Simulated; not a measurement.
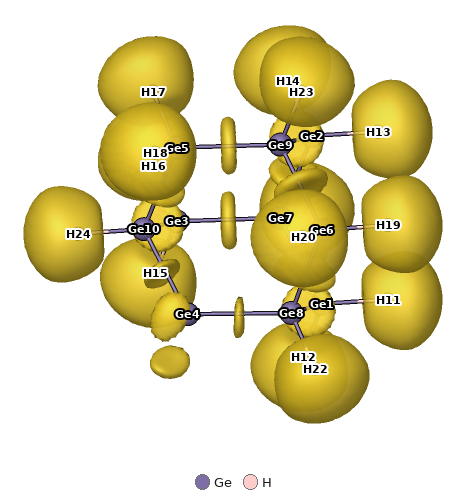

Ge10H14 (triplet). Isosurface of the electron localisation function at 0.75 (yellow), seen at an oblique angle. Core shells and regions of very low density are left out.

Geometry: PBE-D4/def2-SVP.

All numbers below come from UKS PBE0-D4/def2-TZVP.

| atom | x (Å) | y (Å) | z (Å) |
| --- | --- | --- | --- |
| Ge | 0.0065 | -2.8584 | 0.3151 |
| Ge | -0.0012 | -0.0050 | -2.4696 |
| Ge | -2.8589 | 0.0035 | 0.3105 |
| Ge | 0.0008 | 0.0062 | 3.0462 |
| Ge | -0.0059 | 2.8595 | 0.3040 |
| Ge | 2.8589 | -0.0022 | 0.3088 |
| Ge | -1.4183 | -1.4217 | -1.0633 |
| Ge | 1.4562 | -1.4507 | 1.7137 |
| Ge | 1.4173 | 1.4171 | -1.0700 |
| Ge | -1.4553 | 1.4576 | 1.7087 |
| H | 0.8752 | -3.7611 | -0.6155 |
| H | -0.8617 | -3.7834 | 1.2160 |
| H | 0.8889 | -0.8962 | -3.3851 |
| H | -0.8918 | 0.8826 | -3.3879 |
| H | -3.7837 | -0.8645 | 1.2119 |
| H | -3.7618 | 0.8691 | -0.6226 |
| H | -0.8743 | 3.7602 | -0.6287 |
| H | 0.8638 | 3.7863 | 1.2016 |
| H | 3.7620 | -0.8713 | -0.6209 |
| H | 3.7834 | 0.8700 | 1.2063 |
| H | -2.3127 | -2.3187 | -1.9764 |
| H | 2.3415 | -2.3328 | 2.6463 |
| H | 2.3111 | 2.3103 | -1.9873 |
| H | -2.3400 | 2.3436 | 2.6382 |

Describe the localisation domains.

Answer. The surface consists of twelve regions between bonded Ge–Ge atoms (shared pairs), 14 regions around hydrogen nuclei and two lobes on Ge, pointing away from the bonds (non-bonding electrons).

Values along some short contacts:
Ge–Ge (2.45 Å): the ELF peaks at about 0.85 between the atoms: a covalent bond. Ge–H (1.56 Å): the ELF climbs to about 1 towards the hydrogen.

The PBE0-D4/def2-TZVP single point behind this (24 atoms in its input) took 10 s of wall time on one NVIDIA H100 GPU, with 4 threads of AMD EPYC 7R13. The command was `dft run in.yaml --threads 4 --pin off --events-out ev --progress --plain --max-ram 46080MiB --backend cuda --devices 0, --max-vram 37GiB`. The host and GPU were shared, and the program was a development build.
